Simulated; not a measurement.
## A correction line for wB97X-V/def2-TZVPP: atomisation energy

The atomisation energy (no zero-point term) in kJ/mol of 8 Si-containing radicals: x at wB97X-V/def2-TZVPP, y at CCSD(T)/CBS estimate. Shapes, held fixed at every level: PBE0-D4/def2-TZVP. Flexible molecules stand in one conformer, not always the lowest. Programs: an electronic-structure code.

```
                     molecule  x (kJ/mol)  y (kJ/mol)
                     SiH3(NH)        1696        1676
                     SiH(OH)2        2120        2132
 C2H2ClSi (SMILES C#C[SiH]Cl)        2267        2264
               SiH2(OH)(SiH2)        2434        2426
Si2H5O (SMILES [SiH2]O[SiH3])        2524           ?
                SiH2(CH2)(OH)        2767        2767
 C2H4ClSi (SMILES C=C[SiH]Cl)        2912        2901
                 SiH(CH3)(CN)        3111        3093
```

Fit y = c + s·x to the known rows and predict y for Si2H5O.


1. Means of the 7 rows: x = 2472.43, y = 2465.6.
2. Σ(Δx)² = 1458494, Σ(Δx·Δy) = 1454387, so the slope is 1454387/1458494 = 0.99718.
3. Intercept: 2465.6 − (0.99718) × 2472.43 = 0.1. The largest residual of the fit is 18.
4. Si2H5O: 0.1 + 0.99718 × 2524 = 2517 kJ/mol.

CCSD(T)/CBS estimate gives 2516 kJ/mol, so the prediction is off by +1 kJ/mol, within the largest residual. Uncorrected, wB97X-V/def2-TZVPP misses it by +8 kJ/mol, and the other rows by 10 on average. The line removes about 90 % of this miss. Left out in turn, the other rows are missed by 13 kJ/mol on average, worse than no correction. Spin contamination: C2H2ClSi (⟨S²⟩ up to 0.83), C2H4ClSi (⟨S²⟩ up to 0.87), SiH(CH3)(CN) (⟨S²⟩ up to 0.81). Open shells run unrestricted. The CBS estimate extrapolates MP2 from def2-TZVPP and def2-QZVPP and adds CCSD(T) − MP2 in the triple-zeta set or, for some species, extrapolates the CCSD(T) correlation energy itself, cores frozen.

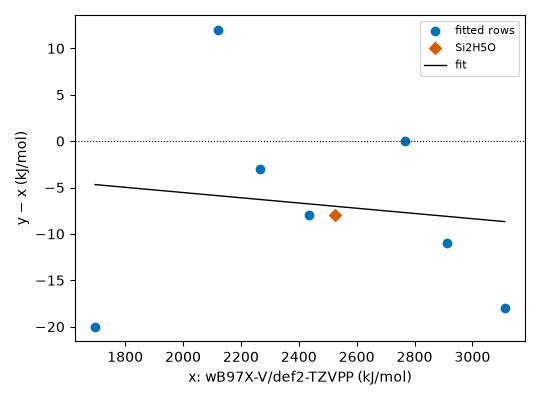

The correction y − x against x, with the fitted line and the withheld molecule.

Cost: 8 of the runs behind this (wB97X-V/def2-TZVPP single point; inputs of 6 to 8 atoms) took 7 to 23 s of wall time each (median 12 s), on 2 to 4 threads of AMD EPYC 7R13 or Intel Xeon Platinum 8175M (where recorded). Some hosts were shared, and the program was a development build.
